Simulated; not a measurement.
## I(V) of Al(111) / 5.0 Å vacuum / Tc(0001)

Aim: the current through Al(111) / 5.0 Å vacuum / Tc(0001) against voltage, with the density solved under bias.

Calculated with an electronic-structure code; plane-wave DFT, PBE, PAW files; density and current solved under bias between two reservoirs (Landauer), atoms on ideal sites; PAW set dft+soft_1.

### 1. Starting point

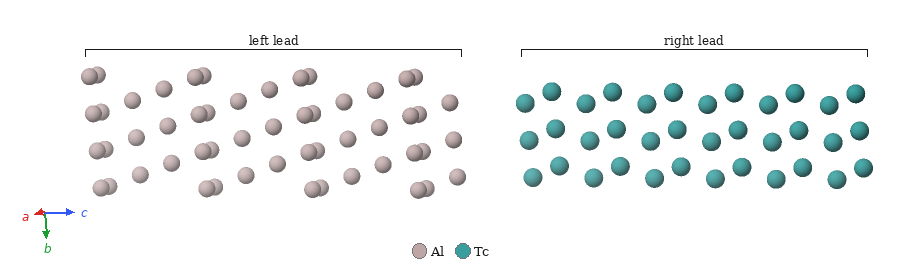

Start, viewed from the side, with the c axis across the page; aluminium light grey, technetium teal. 1×3×1 cells are drawn. Some periodic images of atoms are drawn too.

The cell holds 23 atoms: 11 Al and 12 Tc. Cell: a = 2.862 Å, b = 2.862 Å, c = 64.536 Å, α = 90.0°, β = 90.0°, γ = 120.0°. It derives from Al and Tc. Regions: left lead, 11 atoms (11 Al); right lead, 12 atoms (12 Tc). Vacuum lies along c.

### 2. The bias sweep

The density is solved on a 8×8 mesh with one point along the slab's normal, since vacuum closes the cell; the transmission takes a finer 18×18 mesh, because tunnelling weighs small parts of the zone. The current is taken at 300 K, and the energy step of 0.036 eV resolves that Fermi function; the density is filled with the wider smearing of 0.1 eV, which the coarser mesh needs. The outer part of each lead acts as a reservoir. Both signs of the bias are run because the two electrodes differ.

Contents of input.yaml:

```yaml
crystal:
  lattice:
    - [2.862347037, 0.0, 0.0]
    - [-1.4311735185, 2.4788652485, 0.0]
    - [0.0, 0.0, 64.5363091577]
  atoms:
    - { symbol: Al, position: [0.0, 0.0, 0.1084660727] }
    - { symbol: Al, position: [0.3333333333, 0.6666666667, 0.1446797422] }
    - { symbol: Al, position: [0.6666666667, 0.3333333333, 0.1808934116] }
    - { symbol: Al, position: [0.0, 0.0, 0.2171070811] }
    - { symbol: Al, position: [0.3333333333, 0.6666666667, 0.2533207506] }
    - { symbol: Al, position: [0.6666666667, 0.3333333333, 0.2895344201] }
    - { symbol: Al, position: [0.0, 0.0, 0.3257480896] }
    - { symbol: Al, position: [0.3333333333, 0.6666666667, 0.361961759] }
    - { symbol: Al, position: [0.6666666667, 0.3333333333, 0.3981754285] }
    - { symbol: Al, position: [0.0, 0.0, 0.434389098] }
    - { symbol: Al, position: [0.3333333333, 0.6666666667, 0.4706027675] }
    - { symbol: Tc, position: [0.3333333333, 0.6666666667, 0.5480785337] }
    - { symbol: Tc, position: [0.6666666667, 0.3333333333, 0.5793017513] }
    - { symbol: Tc, position: [0.3333333333, 0.6666666667, 0.6105249689] }
    - { symbol: Tc, position: [0.6666666667, 0.3333333333, 0.6417481865] }
    - { symbol: Tc, position: [0.3333333333, 0.6666666667, 0.6729714041] }
    - { symbol: Tc, position: [0.6666666667, 0.3333333333, 0.7041946217] }
    - { symbol: Tc, position: [0.3333333333, 0.6666666667, 0.7354178393] }
    - { symbol: Tc, position: [0.6666666667, 0.3333333333, 0.7666410569] }
    - { symbol: Tc, position: [0.3333333333, 0.6666666667, 0.7978642745] }
    - { symbol: Tc, position: [0.6666666667, 0.3333333333, 0.8290874921] }
    - { symbol: Tc, position: [0.3333333333, 0.6666666667, 0.8603107097] }
    - { symbol: Tc, position: [0.6666666667, 0.3333333333, 0.8915339273] }
kpoints:
  mp_grid: { grid: [8, 8, 1] }
hamiltonian:
  xc: pbe
  pseudopotentials: { kind: paw, paw: { Al: "soft_1/Al.paw" } }
scf:
  occupations: { method: fermi_dirac, width: 0.1 }
  max_iter: 80
output:
  current_voltage:
    leads: [[4, 5], [16, 18]]
    bias: [0.8, -0.8, 1.6, -1.6]
    kmesh: [18, 18]
    de: 0.036
    electrode_ends: [10, 11]
  write_potential: true
  write_density: true
  volumetric_format: npy
  elf: true
```

Command:

```bash
$ dft run input.yaml --threads 4 --pin off --max-ram 15360MiB --backend cpu --events-out ev --progress --plain --runs-dir out
```

Numbers of over 12 decimals in the logs are rounded to 6 here.

Log:

```text
Engine: dft, aarch64-unknown-linux-gnu
Pseudopotentials: kind: paw
Pseudopotential: Al, paw, valence charge 3, recommended cutoff 420 eV (normal), soft_1/Al.paw
Pseudopotential: Tc, paw, valence charge 15, recommended cutoff 500 eV (normal), Tc.paw
Functional definition: PBE
  parameter kappa = 0.804
  parameter beta = 0.066725
  exchange = pbe_x(kappa = kappa, mu = beta*pi^2/3)
  correlation = pbe_c(beta = beta)
Crystal: 23 atoms, lattice volume = 457.909 Å³
Basis set: ecut = 500 eV, 11539 PW (Γ)
Bands: 130, of which v1, the nominal top of the filled ones, is band 107 counted from 1 (106 counted from 0)
Symmetry: 6 space group operations
Space group: P3m1 (ITA 156), of the structure as read, at distance tolerance 7.7e-5 Å
k-points: 10 of 64 (time reversal used)
Non-local potential: Al, projectors of the file, l = 0: 2, l = 1: 2, l = 2: 1
Non-local potential: Tc, projectors of the file, l = 0: 3, l = 1: 3, l = 2: 2, l = 3: 2
PAW form: soft (Blöchl's): semilocal exchange-correlation on the pseudo side does not see the compensation charge
PAW one-centre angular grid: Al, 110 points (default); XC on 64 Gauss nodes
PAW one-centre angular grid: Tc, 590 points (default); XC on 64 Gauss nodes
Initial wavefunctions: pseudopotential atomic-orbital guess
Functional: x = pbe(κ = 0.804, μ = 0.219515), c = pbe(β = 0.066725)
SCF iter   1: F=—  HF=-70700.823449 eV  |F-HF|=—  |Δ(HF+E_count)|=         —  Δρ=5.12e-2  dr2=6.57e3  ethr=3.10e-3  ⟨swp⟩=8.9  Hψ=5981  notcnv=0
preconditioner: auto → LDOS  [metal: Δε(μ)=0.101 eV  Ē_g=4.912 eV  σ=0.100 eV  W_gap=0.24  n_scr=48 (ndim 8)  ℏωp=18.8 eV  f_vac=0.177  D(μ)=11.65/eV (n_scr^D=44)  β→1.0]
SCF iter   2: F=—  HF=-70689.502689 eV  |F-HF|=—  |Δ(HF+E_count)|=    1.13e1  Δρ=4.15e-2  dr2=2.05e3  ethr=3.10e-3  ⟨swp⟩=5.2  Hψ=3537  notcnv=0  defer=1
SCF iter   3: F=—  HF=-70685.088687 eV  |F-HF|=—  |Δ(HF+E_count)|=    4.41e0  Δρ=7.05e-3  dr2=1.52e1  ethr=3.10e-3  ⟨swp⟩=4.6  Hψ=2399  notcnv=0  defer=1
SCF iter   4: F=—  HF=-70684.980972 eV  |F-HF|=—  |Δ(HF+E_count)|=   1.08e-1  Δρ=1.92e-3  dr2=4.97e-1  ethr=3.10e-3  ⟨swp⟩=1.5  Hψ=1487  notcnv=0
SCF iter   5: F=—  HF=-70684.969378 eV  |F-HF|=—  |Δ(HF+E_count)|=   1.16e-2  Δρ=5.66e-4  dr2=2.53e-2  ethr=2.33e-4  ⟨swp⟩=2.0  Hψ=1852  notcnv=0
SCF iter   6: F=—  HF=-70684.967768 eV  |F-HF|=—  |Δ(HF+E_count)|=   1.61e-3  Δρ=1.15e-4  dr2=3.87e-4  ethr=1.19e-5  ⟨swp⟩=1.8  Hψ=1630  notcnv=0
SCF iter   7: F=—  HF=-70684.967803 eV  |F-HF|=—  |Δ(HF+E_count)|=   3.52e-5  Δρ=3.30e-5  dr2=8.36e-5  ethr=1.82e-7  ⟨swp⟩=2.3  Hψ=2231  notcnv=0
SCF iter   8: F=—  HF=-70684.967261 eV  |F-HF|=—  |Δ(HF+E_count)|=   5.42e-4  Δρ=8.17e-6  dr2=8.87e-6  ethr=3.93e-8  ⟨swp⟩=1.4  Hψ=1420  notcnv=0
SCF iter   9: F=—  HF=-70684.967261 eV  |F-HF|=—  |Δ(HF+E_count)|=   2.14e-7  Δρ=2.52e-6  dr2=8.02e-7  ethr=4.16e-9  ⟨swp⟩=1.9  Hψ=1498  notcnv=0
SCF iter  10: F=-70684.967261 eV  HF=-70684.967261 eV  |F-HF|=1.47e-8  |Δ(HF+E_count)|=   2.74e-8  Δρ=1.00e-6  dr2=1.92e-8  ethr=4.69e-11  ⟨swp⟩=10.6  Hψ=4303  notcnv=0
SCF 1 converged in 10 iterations: F = -70684.967261 eV  dr2 = 1.92e-8
[...]
bias +0 V, iteration  1: dr2 2.85e-1 eV, mean Fermi level 10.6177 eV
bias +0 V, iteration  2: dr2 3.34e-3 eV, mean Fermi level 10.6201 eV
bias +0 V, iteration  3: dr2 1.04e-4 eV, mean Fermi level 10.6211 eV
bias +0 V, iteration  4: dr2 1.06e-5 eV, mean Fermi level 10.6211 eV
bias +0 V, iteration  5: dr2 1.10e-6 eV, mean Fermi level 10.6211 eV
bias +0 V, iteration  6: dr2 3.73e-8 eV, mean Fermi level 10.6211 eV
bias +0.8 V, iteration  1: dr2 7.05e2 eV, mean Fermi level 10.8248 eV
bias +0.8 V, iteration  2: dr2 1.03e1 eV, mean Fermi level 10.6291 eV
bias +0.8 V, iteration  3: dr2 2.18e-2 eV, mean Fermi level 10.6052 eV
bias +0.8 V, iteration  4: dr2 1.67e-3 eV, mean Fermi level 10.6056 eV
bias +0.8 V, iteration  5: dr2 1.63e-4 eV, mean Fermi level 10.6059 eV
bias +0.8 V, iteration  6: dr2 9.10e-6 eV, mean Fermi level 10.6061 eV
bias +0.8 V, iteration  7: dr2 1.03e-6 eV, mean Fermi level 10.6061 eV
bias +0.8 V, iteration  8: dr2 3.05e-8 eV, mean Fermi level 10.6061 eV
[...]
bias -1.6 V, iteration  4: dr2 2.72e-4 eV, mean Fermi level 10.6373 eV
bias -1.6 V, iteration  5: dr2 6.64e-6 eV, mean Fermi level 10.6371 eV
bias -1.6 V, iteration  6: dr2 1.76e-6 eV, mean Fermi level 10.6372 eV
bias -1.6 V, iteration  7: dr2 2.97e-7 eV, mean Fermi level 10.6372 eV
bias -1.6 V, iteration  8: dr2 2.08e-8 eV, mean Fermi level 10.6372 eV
transmission: 150 of 1480 steps passed
transmission: 298 of 1480 steps passed
[...]
transmission: 1480 of 1480 steps passed
WARN: The output density's exchange-correlation potential varies sharply where the density is thin. Do not read a vacuum level from v_tot or v_xc, or from such a field of the output density. On a cell that repeats whose density bears no net charge and no dipole along the vacuum's axis use v_es (v_loc + v_h of the components); under efield.dipole_correction with no amplitude use v_es + v_field, which holds any externa [...]
SCF converged after 10 iterations
Free energy (F): -70684.967261 eV
Harris-Foulkes:  -70684.967261 eV  (|F-HF|=1.47e-8)
Internal energy: -70684.299371 eV  (E = F + TS)
E sigma→0 (E₀):  -70684.633316 eV
Entropy (-TS):   -0.667891 eV (-29.039 meV/atom)
Fermi energy:    10.611813 eV
--- Per-component energies (eV) ---
  E_band       = -2496.153963
  E_kinetic    = 7734.850320
  E_local      = -1286054.465795  (includes V_loc(G=0)·N_el)
  E_nonlocal   = 3544.005459
  E_hartree    = 638808.953141
  E_xc         = -3285.382184
  E_vxc        = -3856.090823  (∫ρ·V_xc dr)
  E_paw        = -44502.808967  (= ΣΔE_a)
  E_vpaw       = -1482.278592  (= ΣTr[D̂ρ^β])
  E_aug_tail   = -0.000302  (compensation charges beyond the density's cutoff)
  E_ewald      = 613070.548957
  E_smearing   = -0.667891  (= −TS)
  E_closure    = 0.000000  (closes the sum)
  Σ components = -70684.967261   (vs F -70684.967261, Δ=0.00e0)
--- Band table (eV; the first three rows and the last of 10) ---
  k-point 0: bands = [... 103 lower, 9.7660, 9.9110, 9.9547, 10.1502, 10.1502, 10.1550, 10.2857, 10.3336, ... 19 higher]
  k-point 1: bands = [... 103 lower, 9.9202, 10.0490, 10.0960, 10.2201, 10.2654, 10.2922, 10.4748, 10.6380, ... 19 higher]
  k-point 2: bands = [... 103 lower, 10.3716, 10.4121, 10.4169, 10.5669, 10.5711, 10.5865, 10.7895, 10.9837, ... 19 higher]
  k-point 9: bands = [... 103 lower, 9.9916, 10.0827, 10.3227, 10.3919, 10.4785, 10.4847, 10.6291, 10.6904, ... 19 higher]
--- Current–voltage curve ---
  leads      : [4, 5] from 7.00 to 30.37 and [16, 18] from 35.37 to 57.54 Å, reservoirs outside 21.87 and 43.43
  electrodes : end at 30.37 and 35.37 Å
  density    : 171 bands, filled at a thermal energy of 1.000e-1 eV; current at 300 K
  bias (V)   current (A)   every other point   every other energy   edges, levels   drop (V)   electrons moved   misfit (meV)   iterations
        +0      0.0000e0            0.0000e0             0.0000e0        0.0000e0     +0.000            0.00e0           47.7   6
      +0.8     5.0320e-6           4.2118e-6            5.0588e-6       5.8897e-9     +0.761           8.32e-3           60.1   8
      -0.8    -5.9581e-6          -5.8586e-6           -5.9762e-6       4.6203e-9     -0.764          -1.26e-2           44.3   7
      +1.6     1.1231e-5           9.4750e-6            1.1253e-5       4.4405e-8     +1.521           1.63e-2          103.4   9
      -1.6    -1.3303e-5          -1.2670e-5           -1.3318e-5       9.0901e-8     -1.517          -2.41e-2           41.5   8
  At 0 V the conductance is 5.6943e-6 S, 8.0254e13 S/m².
```

It took 19 min on 4 threads of Arm Neoverse V1, shared host; peak memory 2.8 GiB; 60 min of CPU time.

Numbers from this step:

```yaml
free_energy: -70684.9673 eV
energy_at_zero_smearing: -70684.6333 eV
fermi_energy: 10.61 eV
conductance_at_0_v: 8.03e13 S/m²
conductance_at_0_v_per_cell: 0.07349 G₀
current_at_0p8_v: 5.03e-6 A
voltage_drop_at_0p8_v: 0.7612 V
current_at_minus_0p8_v: -5.96e-6 A
voltage_drop_at_minus_0p8_v: -0.7640 V
current_at_1p6_v: 1.12e-5 A
voltage_drop_at_1p6_v: 1.521 V
current_at_minus_1p6_v: -1.33e-5 A
voltage_drop_at_minus_1p6_v: -1.517 V
cell_area: 7.095 Å²
i_v_at_the_lowest_positive_bias_per_cell: 0.08118 G₀
```

Cell area 7.095 Å². The current through one cell, I by bias:

| bias (V) | current through one cell, I (μA) |
| --- | --- |
| -1.60 | -13.3 |
| -0.80 | -5.96 |
| 0.00 | 0 |
| 0.80 | 5.03 |
| 1.60 | 11.2 |

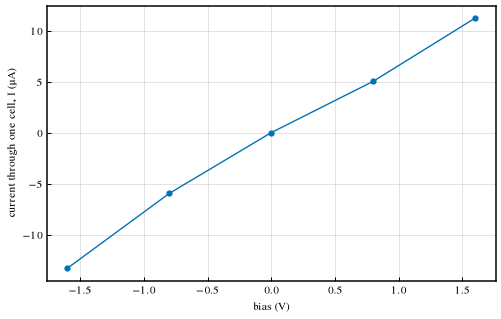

Current through one cell, I against bias.

Curves for up to five of the biases; the window between the two Fermi levels is ±V/2. Table of transmission per spin, zone mean by energy, zero at the mean Fermi level; read off at these points:

| energy (eV) | 0 V | 0.8 V | -0.8 V | 1.6 V | -1.6 V |
| --- | --- | --- | --- | --- | --- |
| -1.00 | - | - | - | 0.0346 | 0.0406 |
| -0.90 | - | - | - | 0.0518 | 0.0422 |
| -0.80 | - | - | - | 0.0415 | 0.0541 |
| -0.70 | - | - | - | 0.0385 | 0.0678 |
| -0.60 | - | 0.0660 | 0.0750 | 0.0409 | 0.0877 |
| -0.50 | - | 0.0665 | 0.0856 | 0.0486 | 0.110 |
| -0.40 | - | 0.0551 | 0.145 | 0.0464 | 0.0898 |
| -0.30 | - | 0.0592 | 0.114 | 0.0583 | 0.100 |
| -0.20 | 0.0792 | 0.0728 | 0.103 | 0.0527 | 0.103 |
| -0.18 | 0.0830 | 0.0886 | 0.113 | 0.0610 | 0.102 |
| -0.10 | 0.0771 | 0.0759 | 0.0960 | 0.103 | 0.142 |
| -0.07 | 0.0773 | 0.0640 | 0.117 | 0.102 | 0.163 |
| 0.00 | 0.0701 | 0.0587 | 0.0697 | 0.0982 | 0.138 |
| 0.04 | 0.0776 | 0.0648 | 0.0800 | 0.112 | 0.131 |
| 0.10 | 0.0691 | 0.0911 | 0.0898 | 0.124 | 0.116 |
| 0.18 | 0.107 | 0.0743 | 0.0957 | 0.135 | 0.112 |
| 0.20 | 0.0981 | 0.0815 | 0.0954 | 0.133 | 0.108 |
| 0.30 | - | 0.118 | 0.100 | 0.121 | 0.103 |
| 0.40 | - | 0.119 | 0.0946 | 0.117 | 0.0909 |
| 0.50 | - | 0.159 | 0.0961 | 0.120 | 0.101 |
| 0.54 | - | 0.139 | 0.118 | 0.143 | 0.109 |
| 0.60 | - | 0.137 | 0.103 | 0.111 | 0.114 |
| 0.70 | - | - | - | 0.125 | 0.134 |
| 0.80 | - | - | - | 0.114 | 0.118 |
| 0.90 | - | - | - | 0.122 | 0.132 |
| 1.00 | - | - | - | 0.117 | 0.112 |

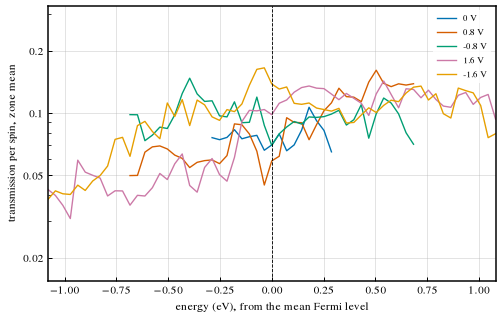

Transmission per spin, zone mean against energy.

The open channels of the leads at 0 V, zone mean by energy, zero at the Fermi level:

| energy (eV) | channels left | channels right |
| --- | --- | --- |
| -0.288 | 1.24 | 1.73 |
| -0.252 | 1.28 | 1.73 |
| -0.216 | 1.28 | 1.94 |
| -0.180 | 1.32 | 1.82 |
| -0.144 | 1.35 | 1.84 |
| -0.108 | 1.32 | 1.87 |
| -0.072 | 1.32 | 1.87 |
| -0.036 | 1.30 | 1.74 |
| 0.000 | 1.34 | 1.71 |
| 0.036 | 1.37 | 1.71 |
| 0.072 | 1.37 | 1.65 |
| 0.108 | 1.37 | 1.73 |
| 0.144 | 1.37 | 1.82 |
| 0.180 | 1.30 | 1.76 |
| 0.216 | 1.37 | 1.66 |
| 0.252 | 1.37 | 1.51 |
| 0.288 | 1.43 | 1.44 |

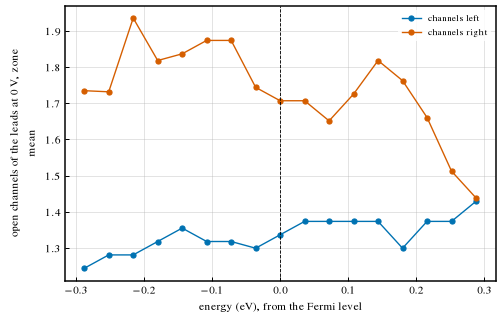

Open channels of the leads at 0 V, zone mean, plotted against energy.

The Hartree potential energy less that at 0 V, planar mean by z:

| z (Å) | 0.8 V (eV) | -0.8 V (eV) | 1.6 V (eV) | -1.6 V (eV) |
| --- | --- | --- | --- | --- |
| 0 | -0.0271 | 0.0054 | -0.0500 | 0.0170 |
| 5 | 0.344 | -0.367 | 0.698 | -0.732 |
| 10 | 0.382 | -0.386 | 0.769 | -0.777 |
| 15 | 0.376 | -0.384 | 0.752 | -0.766 |
| 20 | 0.371 | -0.368 | 0.739 | -0.731 |
| 25 | 0.368 | -0.373 | 0.735 | -0.739 |
| 30 | 0.368 | -0.374 | 0.729 | -0.736 |
| 35 | -0.355 | 0.371 | -0.716 | 0.721 |
| 40 | -0.386 | 0.389 | -0.774 | 0.764 |
| 45 | -0.397 | 0.393 | -0.795 | 0.783 |
| 50 | -0.413 | 0.404 | -0.822 | 0.809 |
| 55 | -0.416 | 0.408 | -0.828 | 0.817 |
| 60 | -0.366 | 0.360 | -0.733 | 0.720 |

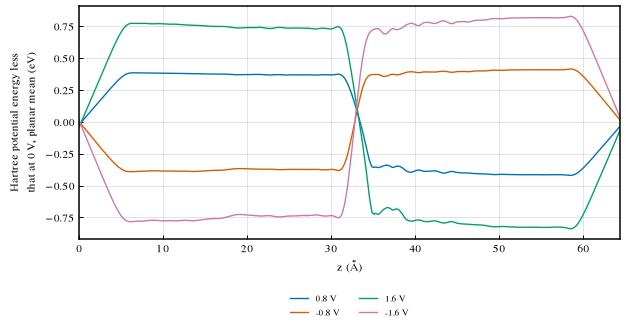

Hartree potential energy less that at 0 V, planar mean, plotted against z.

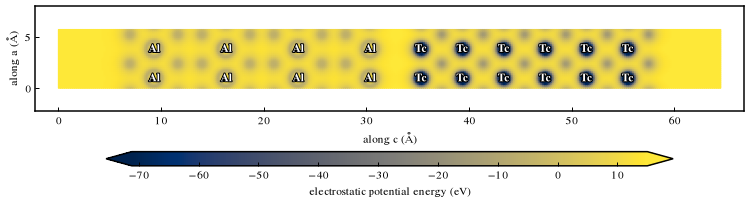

Electrostatic potential energy in the ca plane at fractional y = 0.667, with atoms of Al and Tc within 0.2 Å of it. With pseudopotentials it is smooth inside the atoms' cores, unlike the true potential.

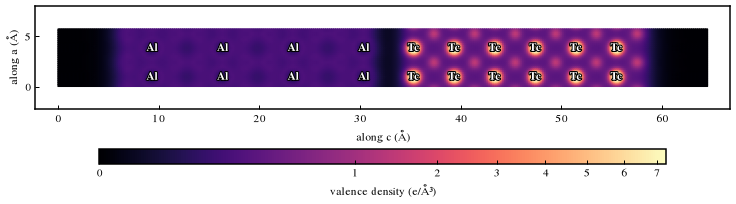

Valence density in the ca plane at fractional y = 0.667, with atoms of Al and Tc within 0.2 Å of it. It is the smooth field of the valence electrons, not physical close to the nuclei. The colour scale is stretched toward low values.

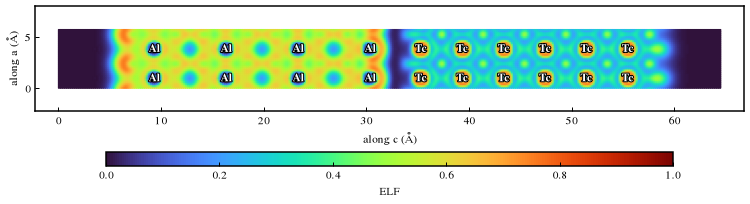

ELF in the ca plane at fractional y = 0.667, with atoms of Al and Tc within 0.2 Å of it. It is the smooth field of the valence electrons, not physical close to the nuclei.

The biased cycles converged, and the potential of a lead differs from one period to the next by at most 103 meV, more than the few hundredths of an eV wanted.

By hand: at 1.6 V the transmission averages 0.0901 per spin between −V/2 and V/2, so I ≈ G0 T V = 7.748×10⁻⁵ S × 0.0901 × 1.6 V = 1.1e-5 A, against 1.1e-5 A from the program's sum.

### 3. Slope of the curve

This step: plane-wave DFT, PBE, PAW files; density and current solved under bias between two reservoirs (Landauer), differences of the sweep; PAW set dft+soft_1.

Table of dI/dV by differences by bias:

```csv
bias (V),dI/dV by differences (G0 a cell)
-1.200,0.118
-0.400,0.0961
0.400,0.0812
1.200,0.100
```

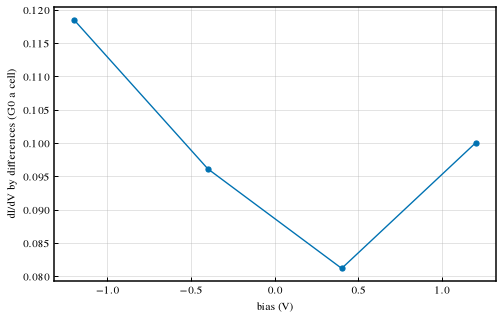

dI/dV by differences, plotted against bias.

Rectification, by row:

```csv
|V| (V),I(+V) / |I(-V)|
0.8,0.8446
1.6,0.8442
```

### 4. What came out

```
conductance at 0 V        : 8.0e13 S/m²
current density at -1.6 V : -1.87e14 A/m²
current density at -0.8 V : -8.40e13 A/m²
current density at 0.8 V  : 7.09e13 A/m²
current density at 1.6 V  : 1.58e14 A/m²
voltage drop at 1.6 V     : 1.52 V
```

What this shows: The junction passes 1.6e14 A/m² at 1.6 V and has a conductance of 8.0e13 S/m² at 0 V. With 0.073 G0 per surface cell the junction lies between tunnelling and contact. 95.1 % of the bias falls between the cuts in the two leads at 1.6 V, the rest at the reservoirs. From 0.8 to 1.6 V in size, I/V changes by a factor of 1.1 on the positive branch (near linear) and 1.1 on the negative one (near linear). At ±1.6 V the current is 1.2 times larger when the upper lead has the higher Fermi level, and the half mesh gives the same sense (1.3). The leads' potential fails to repeat by up to 103 meV, more than the few hundredths of an eV wanted. On every other k-point the current differs by up to 16 % (at 0.8 V), so the mesh isn't converged. Tc(0001) is stretched by 4.5 % in plane to fit Al(111), at its own atomic volume.

[Logs are printed without paths, hosts, clocks, repeated set-up lines and the standing remarks that a program may print on its own settings, such as how far it seeks lower states.]

[Hosts, paths, dates, database ids (printed as entryN), source tags and the programs' standing remarks are cut or masked in the printed files.]
